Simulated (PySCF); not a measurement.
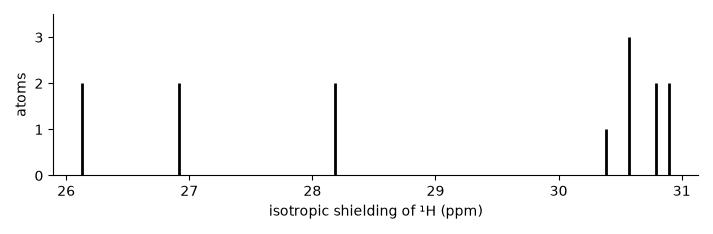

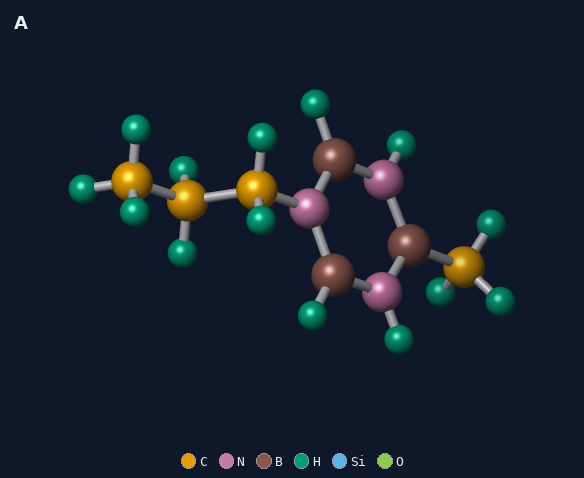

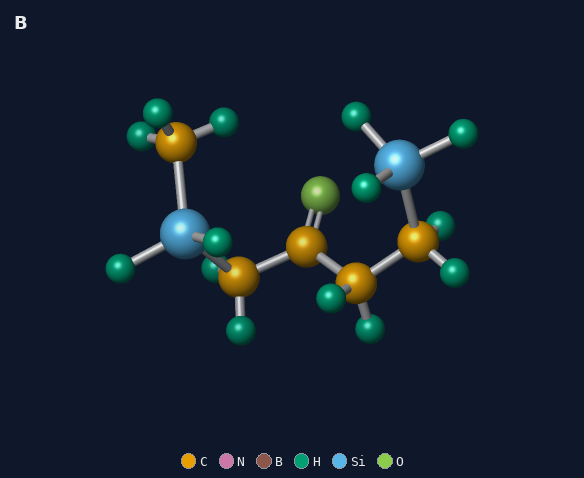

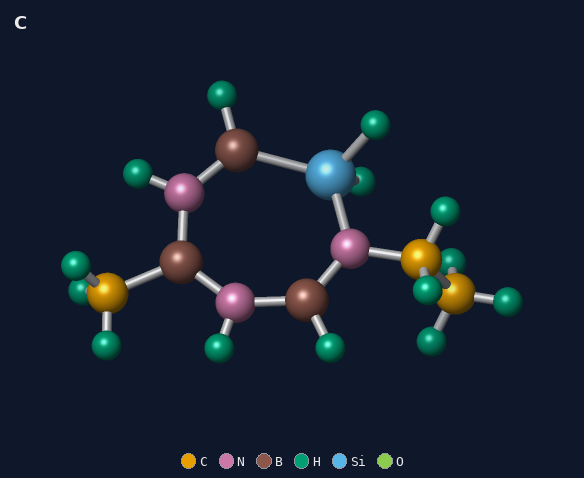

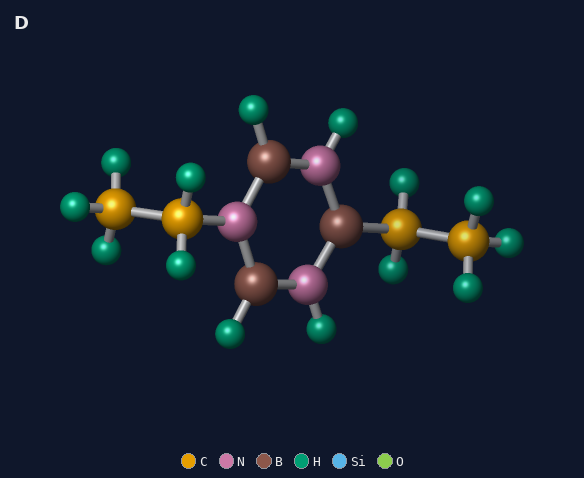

The sticks are computed shieldings of one of the molecules, for one fixed geometry (GFN2-xTB) with near-equal lines merged to their mean. Low shielding means a high chemical shift. Method: GIAO PBE0/pcSseg-1 NMR shielding, non-relativistic, gas phase (PySCF 2.14.0).

Question: Which molecule gives this pattern?

Answer: D, `CCB1NBN(CC)BN1`. Its 14 H atoms give lines at 26.13 (2 atoms), 26.91 (2 atoms), 28.18 (2 atoms), 30.39, 30.57 (3 atoms), 30.79 (2 atoms), 30.90 (2 atoms) ppm.

The geometry is semi-empirical. Around B, Si such bond lengths and angles can be off by a tenth of an ångström or more and by several degrees, and values that hang on the shape move with them.

Time and hardware: 4 timed runs behind this (PBE0/pcSseg-1 NMR shielding; inputs of 22 to 24 atoms) took 58 to 64 s of wall time each, on one thread of Arm Neoverse V1. The hosts were shared with other jobs.
